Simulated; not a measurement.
# Electrostatic potential of four layers of arsenene

Four layers of arsenene between vacuum on both sides (LDA, 18 × 18 k-points in the plane). The curve is the electrostatic potential energy of an electron, averaged over planes parallel to the surface; zero is the Fermi level.

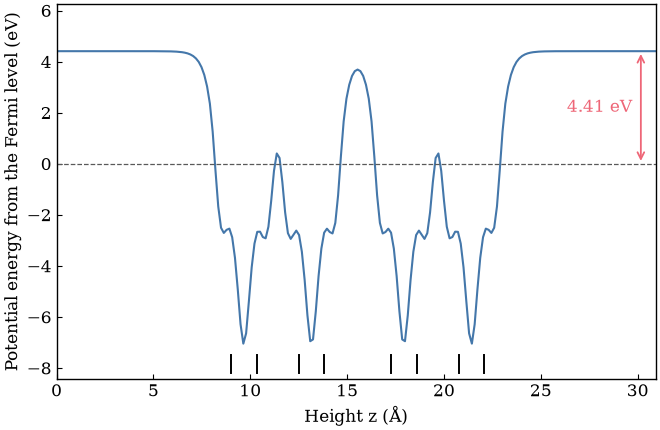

Away from the layers the potential is flat, and its height above the Fermi level is the work function: 4.41 eV on both faces. The ticks at the foot mark the eight atomic layers, 13.1 Å from the first to the last. Near the atoms the curve depends on how their cores are smoothed; only its flat parts count here. Whether such a sheet can be made isn't tested here.

Values given without a source come from calculations.

Run time: 59 s on 8 threads of Arm Neoverse N1, shared host (SCF, bands and DOS, LDA, As, 8 atoms, k-mesh 18×18×1, cutoff 420 eV).
